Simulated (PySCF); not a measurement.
```xyz
11
charge 0, multiplicity 1
Si   -0.6929    0.4271    1.7931
O    -0.4048    0.1076   -1.2720
C     0.6637   -0.7690   -1.5537
H    -0.8301    0.5479    3.2646
H    -1.9941    0.6712    1.1407
H    -0.1190   -0.8918    1.4538
H    -0.0511    0.9978   -1.1933
Cl    0.6382    1.9072    1.2264
H     1.4360   -0.7424   -0.7753
H     0.2511   -1.7775   -1.5939
H     1.1311   -0.5504   -2.5207
```

Describe the molecule in this file.

It has 11 atoms: 1 carbon, 7 hydrogen, 1 chlorine, 1 oxygen and 1 silicon (CH₇ClOSi). Judged by distances it falls into 2 fragments: ClH3Si, CH4O. The point group is C1. Coordination: 1 Si tetrahedral; 1 O bent; 1 C tetrahedral.

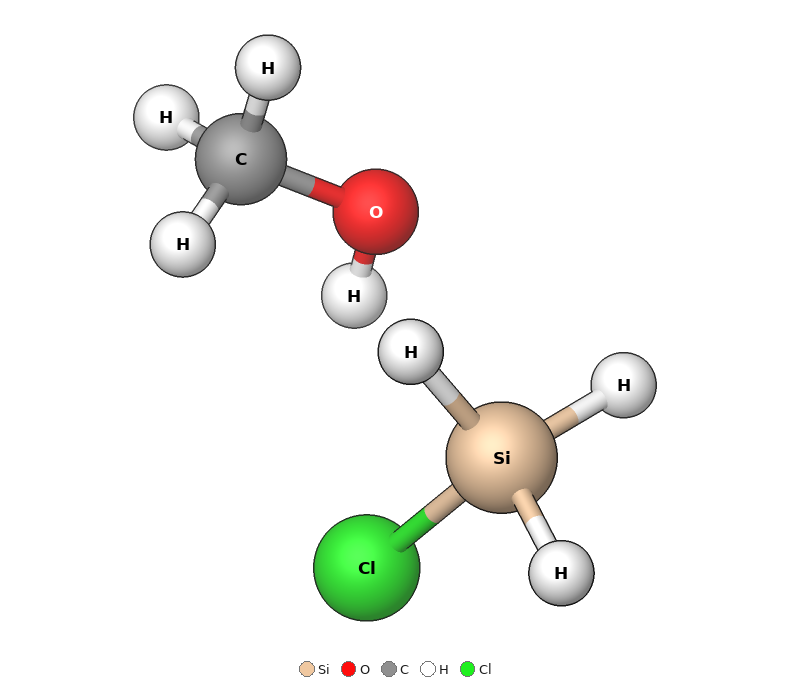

Simulated data, not a measurement (program: PySCF).

Cost: a run of the wB97M-V/def2-TZVPP calculation behind this (11 atoms in its input) took 3.9 min (wall time) on 4 threads of Arm Neoverse V1. The host was shared with other jobs.
